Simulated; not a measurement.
# Bands of 1T-MgF₂ monolayer along high-symmetry lines

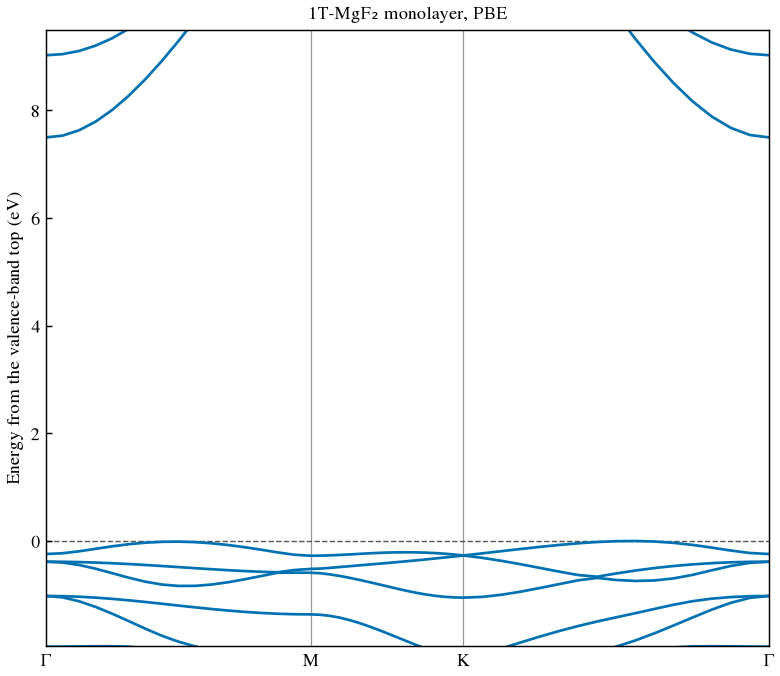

1T-MgF₂ monolayer, a = 3.095 Å in the plane. The plot shows bands calculated with the PBE functional (a plane-wave cutoff of 420 eV and 18 × 18 × 1 k-points). Zero is the top of the valence band.

Along this path the valence-band top lies between Γ and K (about 44 % of the way from Γ) and the conduction-band bottom at Γ. The gap between them is 7.50 eV and indirect; the smallest vertical gap is 7.74 eV, at Γ. Another maximum, between Γ and M (about 50 % of the way from Γ), lies only 12 meV lower. PBE as a rule gives too small a gap, so the measured one is probably larger.

| point | highest filled (eV) | lowest empty (eV) | difference (eV) |
| --- | --- | --- | --- |
| Γ | −0.24 | 7.50 | 7.74 |
| M | −0.27 | 12.59 | 12.86 |
| K | −0.27 | 13.64 | 13.90 |

Some of these levels lie outside the frame of the plot.

Cost of the run (SCF, bands and DOS, PBE-D3(BJ), MgF2, 3 atoms, k-mesh 18×18×1, cutoff 420 eV): 2.7 s of wall time on 2 threads of AMD EPYC 9R45 (Zen 5), shared host.
